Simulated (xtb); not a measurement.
**Calculation of the molecule and its ions of CH₆BFSSi**

- system: CH₆BFSSi, SMILES B[Si](C)(F)S
- method: GFN2-xTB (xtb 6.7.1)

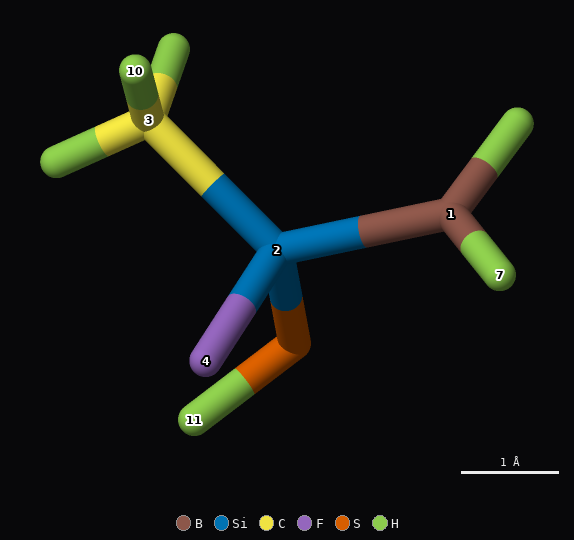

Fig. 1: The structure (stick view, seen at a tilt; atoms are numbered from 1 in the order of the input).

## The input (geo.gen)
```
11 C
 B Si C F S H
   1  1      0.38561900      1.21794700      1.53315900
   2  2      0.36038900     -0.19728300      0.20791900
   3  3     -1.23765100     -0.77522300     -0.65301100
   4  4      0.99964900     -1.60078300      0.75666900
   5  5      1.78857900      0.37215700     -1.35671100
   6  6     -0.14915000      2.36015000      1.29169000
   7  6      0.92264900      1.08531700      2.56145900
   8  6     -1.04789100     -1.62963300     -1.29895100
   9  6     -1.66620100      0.01288700     -1.26541100
  10  6     -1.98748100     -1.07432300      0.07420900
  11  6      2.18296900     -0.86634300     -1.61102100
```

## File xcontrol
```
$chrg 0
$spin 0
$end
```

Hardware: 1 thread of Intel Xeon (Granite Rapids), 64 GiB of memory available, shared host.

Launch command:
```bash
xtb geo.gen --acc 0.3 --input xcontrol --gfn 2 --vip > geo.out
```

## The program's output
```
* xtb version 6.7.1
   ID    Z sym.   atoms
    1    5 B      1
    2   14 Si     2
    3    6 C      3
    4    9 F      4
    5   16 S      5
    6    1 H      6-11

           -------------------------------------------------
          |                Calculation Setup                |
           -------------------------------------------------

          program call               : xtb geo.gen --acc 0.3 --input xcontrol --gfn 2 --vip
          coordinate file            : geo.gen
          omp threads                :                     1

           -------------------------------------------------
          |                 G F N 2 - x T B                 |
           -------------------------------------------------

      * Hamiltonian:
        H0-scaling (s, p, d)           1.850000    2.230000    2.230000
        zeta-weighting                 0.500000
      * Dispersion:
        s8                             2.700000
        a1                             0.520000
        a2                             5.000000
        s9                             5.000000
      * Repulsion:
        kExp                           1.500000    1.000000
        rExp                           1.000000
      * Coulomb:
        alpha                          2.000000
        third order                    shell-resolved
        anisotropic                    true
        a3                             3.000000
        a5                             4.000000
        cn-shift                       1.200000
        cn-exp                         4.000000
        max-rad                        5.000000

          ...................................................
          :                      SETUP                      :
          :.................................................:
          :  # basis functions                  38          :
          :  # atomic orbitals                  36          :
          :  # shells                           18          :
          :  # electrons                        30          :
          :  max. iterations                   250          :
          :  Hamiltonian                  GFN2-xTB          :
          :  restarted?                      false          :
          :  GBSA solvation                  false          :
          :  PC potential                    false          :
          :  electronic temp.          300.0000000     K    :
          :  accuracy                    0.3000000          :
          :  -> integral cutoff          0.3022879E+02      :
          :  -> integral neglect         0.3000000E-08      :
          :  -> SCF convergence          0.3000000E-06 Eh   :
          :  -> wf. convergence          0.3000000E-04 e    :
          :  Broyden damping             0.4000000          :
          :  net charge                          0          :
          :  unpaired electrons                  0          :
          ...................................................

 iter      E             dE          RMSdq      gap      omega  full diag
   1    -16.1055168 -0.161055E+02  0.998E+00    3.20       0.0  T
   2    -16.2615401 -0.156023E+00  0.578E+00    0.55       1.0  T
   3    -16.2755197 -0.139796E-01  0.362E+00    2.63       1.0  T
   4    -16.2971781 -0.216584E-01  0.159E+00    1.44       1.0  T
   5    -16.3036505 -0.647237E-02  0.414E-01    1.82       1.0  T
   6    -16.3038530 -0.202476E-03  0.258E-01    1.63       1.0  T
   7    -16.3040459 -0.192914E-03  0.228E-01    1.63       1.0  T
   8    -16.3041353 -0.894298E-04  0.865E-02    1.67       1.0  T
   9    -16.3041566 -0.213044E-04  0.183E-02    1.71       1.7  T
  10    -16.3041587 -0.211205E-05  0.968E-03    1.70       3.1  T
  11    -16.3041587  0.414534E-07  0.611E-03    1.70       4.9  T
  12    -16.3041589 -0.199560E-06  0.236E-03    1.70      12.8  T
  13    -16.3041589 -0.177673E-07  0.644E-04    1.70      46.8  T
  14    -16.3041589 -0.163397E-08  0.222E-04    1.70     135.9  T
  15    -16.3041589 -0.829878E-10  0.487E-05    1.70     619.5  T

   *** convergence criteria satisfied after 15 iterations ***

         #    Occupation            Energy/Eh            Energy/eV
      -------------------------------------------------------------
         1        2.0000           -0.8522762             -23.1916
       ...           ...                  ...                  ...
         9        2.0000           -0.4809223             -13.0866
        10        2.0000           -0.4787050             -13.0262
        11        2.0000           -0.4753655             -12.9354
        12        2.0000           -0.4580765             -12.4649
        13        2.0000           -0.4186241             -11.3913
        14        2.0000           -0.4039166             -10.9911
        15        2.0000           -0.3744211             -10.1885 (HOMO)
        16                         -0.3118878              -8.4869 (LUMO)
        17                         -0.1836028              -4.9961
        18                         -0.1765144              -4.8032
        19                         -0.1328578              -3.6152
        20                         -0.1030563              -2.8043
       ...                                ...                  ...
        36                          0.8187073              22.2782
      -------------------------------------------------------------
                  HL-Gap            0.0625333 Eh            1.7016 eV
             Fermi-level           -0.3431545 Eh           -9.3377 eV

 SCC (total)                   0 d,  0 h,  0 min,  0.006 sec
 SCC setup                      ...        0 min,  0.000 sec (  1.000%)
 Dispersion                     ...        0 min,  0.000 sec (  0.611%)
 classical contributions        ...        0 min,  0.000 sec (  0.196%)
 integral evaluation            ...        0 min,  0.001 sec ( 16.284%)
 iterations                     ...        0 min,  0.003 sec ( 54.315%)
 molecular gradient             ...        0 min,  0.002 sec ( 26.711%)
 printout                       ...        0 min,  0.000 sec (  0.770%)

         :::::::::::::::::::::::::::::::::::::::::::::::::::::
         ::                     SUMMARY                     ::
         :::::::::::::::::::::::::::::::::::::::::::::::::::::
         :: total energy             -16.189366673655 Eh    ::
         :: gradient norm              0.051961273452 Eh/a0 ::
         :: HOMO-LUMO gap              1.701618331957 eV    ::
         ::.................................................::
         :: SCC energy               -16.304143345681 Eh    ::
         :: -> isotropic ES            0.049316891596 Eh    ::
         :: -> anisotropic ES          0.002035111715 Eh    ::
         :: -> anisotropic XC          0.001632502439 Eh    ::
         :: -> dispersion             -0.006647587400 Eh    ::
         :: repulsion energy           0.114776672026 Eh    ::
         :: add. restraining           0.000000000000 Eh    ::
         :: total charge              -0.000000000000 e     ::
         :::::::::::::::::::::::::::::::::::::::::::::::::::::

           -------------------------------------------------
          |        vertical delta SCC IP calculation        |
           -------------------------------------------------

 iter      E             dE          RMSdq      gap      omega  full diag
   1    -15.7792446 -0.157792E+02  0.445E+00    1.70       0.0  T
   2    -15.7656922  0.135524E-01  0.305E+00    2.55       1.0  T
   3    -15.7859793 -0.202871E-01  0.285E+00    1.78       1.0  T
   4    -15.8110630 -0.250837E-01  0.121E+00    2.36       1.0  T
   5    -15.8144703 -0.340725E-02  0.800E-01    2.18       1.0  T
   6    -15.8154103 -0.940023E-03  0.557E-01    2.25       1.0  T
   7    -15.8158886 -0.478316E-03  0.312E-01    2.26       1.0  T
   8    -15.8154735  0.415061E-03  0.403E-01    2.25       1.0  T
   9    -15.8159958 -0.522297E-03  0.524E-02    2.27       1.0  T
  10    -15.8159877  0.818115E-05  0.503E-02    2.28       1.0  T
  11    -15.8159958 -0.817802E-05  0.322E-02    2.27       1.0  T
  12    -15.8159962 -0.403550E-06  0.286E-02    2.27       1.1  T
  13    -15.8159992 -0.290403E-05  0.646E-03    2.27       4.7  T
  14    -15.8159993 -0.110294E-06  0.154E-03    2.27      19.6  T
  15    -15.8159993 -0.645386E-08  0.925E-04    2.27      32.6  T
  16    -15.8159993 -0.269024E-08  0.917E-05    2.27     328.9  T
  17    -15.8159993 -0.259526E-11  0.534E-05    2.27     565.0  T
     SCC iter.                  ...        0 min,  0.003 sec
     gradient                   ...        0 min,  0.002 sec
------------------------------------------------------------------------
empirical IP shift (eV):    4.8455
delta SCC IP (eV):    8.4380
------------------------------------------------------------------------
           -------------------------------------------------
          |                Property Printout                |
           -------------------------------------------------

    * Orbital Energies and Occupations

         #    Occupation            Energy/Eh            Energy/eV
      -------------------------------------------------------------
         1        2.0000           -1.0495558             -28.5599
       ...           ...                  ...                  ...
         3        2.0000           -0.8623087             -23.4646
         4        2.0000           -0.7579926             -20.6260
         5        2.0000           -0.7055041             -19.1977
         6        2.0000           -0.6989411             -19.0192
         7        2.0000           -0.6970070             -18.9665
         8        2.0000           -0.6872216             -18.7003
         9        2.0000           -0.6734280             -18.3249
        10        2.0000           -0.6608086             -17.9815
        11        2.0000           -0.6571202             -17.8812
        12        2.0000           -0.6371381             -17.3374
        13        2.0000           -0.6218865             -16.9224
        14        1.9989           -0.6070624             -16.5190
        15        1.0011           -0.5941778             -16.1684 (HOMO)
        16                         -0.5106676             -13.8960 (LUMO)
        17                         -0.3848890             -10.4734
        18                         -0.3729949             -10.1497
        19                         -0.3325635              -9.0495
        20                         -0.3057112              -8.3188
        21                         -0.2500621              -6.8045
        22                         -0.2338440              -6.3632
        23                         -0.2159079              -5.8752
        24                         -0.2016979              -5.4885
        25                         -0.1509603              -4.1078
        26                         -0.1355570              -3.6887
       ...                                ...                  ...
        36                          0.6203130              16.8796
      -------------------------------------------------------------
                  HL-Gap            0.0835102 Eh            2.2724 eV
             Fermi-level           -0.5765214 Eh          -15.6879 eV

     #   Z          covCN         q      C6AA      α(0)
     1   5 B        2.736     0.207    18.264     7.157
     2  14 Si       3.391     0.603   104.988    20.219
     3   6 C        3.649    -0.200    24.818     7.157
     4   9 F        0.704    -0.223    11.486     4.002
     5  16 S        1.793    -0.013   141.557    20.026
     6   1 H        0.854     0.017     2.797     2.621
     7   1 H        0.940     0.033     2.543     2.493
     8   1 H        0.925     0.136     1.493     1.911
     9   1 H        0.925     0.114     1.665     2.018
    10   1 H        0.925     0.116     1.646     2.007
    11   1 H        0.923     0.211     1.047     1.600

 Mol. C6AA /au·bohr⁶  :       1804.569843
 Mol. C8AA /au·bohr⁸  :      69470.240153
 Mol. α(0) /au        :         71.209393

Wiberg/Mayer (AO) data.
largest (>0.10) Wiberg bond orders for each atom

 ---------------------------------------------------------------------------
     #   Z sym  total        # sym  WBO       # sym  WBO       # sym  WBO
 ---------------------------------------------------------------------------
     1   5 B    2.979 --     6 H    0.973     7 H    0.970     2 Si   0.740
                             5 S    0.204
     2  14 Si   3.775 --     4 F    1.146     5 S    0.924     3 C    0.856
                             1 B    0.740
     3   6 C    3.954 --     9 H    0.962    10 H    0.958     8 H    0.934
                             2 Si   0.856     5 S    0.155
     4   9 F    1.271 --     2 Si   1.146
     5  16 S    2.307 --    11 H    0.941     2 Si   0.924     1 B    0.204
                             3 C    0.155
     6   1 H    1.000 --     1 B    0.973
     7   1 H    0.999 --     1 B    0.970
     8   1 H    0.981 --     3 C    0.934
     9   1 H    0.987 --     3 C    0.962
    10   1 H    0.987 --     3 C    0.958
    11   1 H    0.956 --     5 S    0.941
 ---------------------------------------------------------------------------

Topologies differ in total number of bonds
Writing topology from bond orders to xtbtopo.mol

molecular dipole:
                 x           y           z       tot (Debye)
 q only:        0.423       0.358      -0.233
   full:        0.487       0.336      -0.250       1.632
molecular quadrupole (traceless):
                xx          xy          yy          xz          yz          zz
 q only:        1.942       1.693      -3.796      -2.095       6.696       1.854
  q+dip:        2.408       0.618      -3.993      -1.339       7.592       1.586
   full:        3.712       1.619      -5.347      -3.363       7.171       1.635

           -------------------------------------------------
          | TOTAL ENERGY              -15.701207037480 Eh   |
          | GRADIENT NORM               0.065776386364 Eh/α |
          | HOMO-LUMO GAP               2.272428678048 eV   |
           -------------------------------------------------

------------------------------------------------------------------------
------------------------------------------------------------------------
 total:
 *  cpu-time:     0 d,  0 h,  0 min,  0.018 sec
 * ratio c/w:     1.000 speedup
 SCF:
 *  cpu-time:     0 d,  0 h,  0 min,  0.012 sec
 * ratio c/w:     1.000 speedup
```

## Standard error
```
normal termination of xtb
```

## Key numbers

- outcome: converged
- electrons treated: 30
- total energy: −16.189367 hartree
- dispersion energy: −0.006648 hartree
- basis functions: 38
- peak memory: 0.069 GiB

Settings chosen away from the usual ones: method = gfn2-xtb; task = vip; x = {"accuracy": 0.3}; geo = {"prev": 1, "stretch": [5, 0, 1.1]}; partner = stretched.
